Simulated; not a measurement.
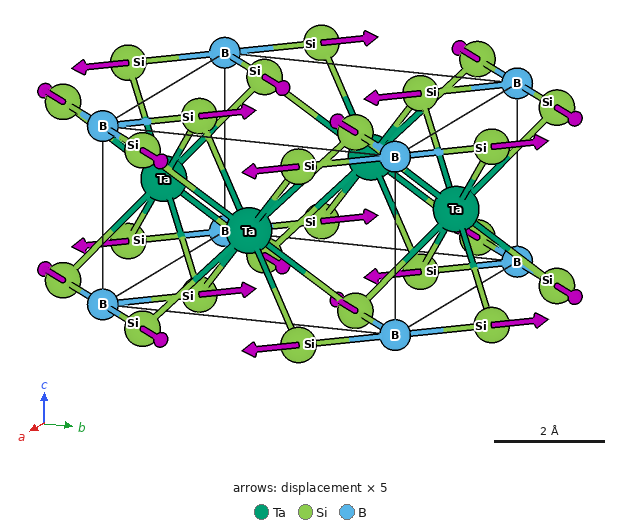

A relaxation of crystalline Ta₂Si₄B (built on the K2PdBr4 type) (coarse preliminary run). The starting structure is drawn; purple arrows show the displacements (the part carried along by the change of the cell is left out), 5 times their true length.

Style: ball-and-stick. Shown: the cell of the calculation, slightly off an axis.

Case: K2PdBr4 type (P4/mmm, No. 123).

Level of theory: DFT PBE, scalar-relativistic, plane waves, PAW.

Input
```yaml
crystal:
  lattice:
    - [5.8096876407, 0.0, 0.0]
    - [0.0, 5.8096876407, 0.0]
    - [0.0, 0.0, 3.3788559919]
  atoms:
    - { symbol: Ta, position: [0.5, 0.0, 0.5] }
    - { symbol: Ta, position: [0.0, 0.5, 0.5] }
    - { symbol: Si, position: [0.23323, 0.23323, 0.0] }
    - { symbol: Si, position: [0.76677, 0.23323, 0.0] }
    - { symbol: Si, position: [0.76677, 0.76677, 0.0] }
    - { symbol: Si, position: [0.23323, 0.76677, 0.0] }
    - { symbol: B, position: [0.0, 0.0, 0.0] }
basis:
  ecutwfc: 420
kpoints:
  mp_grid: { grid: [4, 4, 6] }
hamiltonian:
  xc: pbe
scf:
  occupations: { method: gaussian, width: 0.1 }
  lower_state_search: "off"
output:
  forces: true
  stress: true
  eigenvalues: true
relax:
  adjacent_minimum: "off"
  f_tol: 0.04
  max_steps: 70
  cell: { stress_tol: 0.4 }
```

Launched with:
```bash
dft run input.yaml --threads 1 --pin off --max-ram 2560MiB --backend cpu --events-out ev --progress --plain --runs-dir out
```

Q: Atoms of which element are displaced furthest, and by how much?

A: Silicon: up to 0.23 Å, against 0.00 Å for tantalum.

Q: What did the optimiser do to the structure, and how much energy did it gain?

A: The largest moves relative to the cell, 0.23 Å, are those of Si3, Si4, Si5 and Si6. Si3 goes along [1 1 0]. Ta and B stay in place. Cell: a = b 5.810 → 5.499 Å (−5.4 %), c 3.379 → 3.663 Å (+8.4 %). Volume −2.9 %. Some distances before and after: Si3–Si4 3.100 → 2.611 Å, Ta1–Ta1 3.379 → 3.663 Å, Si3–B7 1.916 → 2.042 Å, Ta1–Si3 2.663 → 2.673 Å. Bond angles that change, for instance: Ta1–Si4–Ta1 78.7° → 86.5°, Ta1–Si4–Ta2 100.9° → 93.3°, Ta1–Si4–B7 93.0° → 87.9°. The space group stays P4/mmm (No. 123). Over 4 accepted moves (6 points after the start) the energy falls by 0.430 eV per cell of the calculation. The largest force component goes from 0.75 to 0.039 eV/Å. Pressure: 5.52 GPa at the start and −0.15 GPa at the end. The line search rejected the trial step at point 4 of the run, counted from 0. The SCF was repeated once at an unchanged geometry on a basis and grid sized afresh for the cell, which shifted the energy by 2.1 meV per cell of the calculation at most. Cost: 32 s on 1 thread of Arm Neoverse V2, with other jobs on the host, peak memory 0.4 GiB.
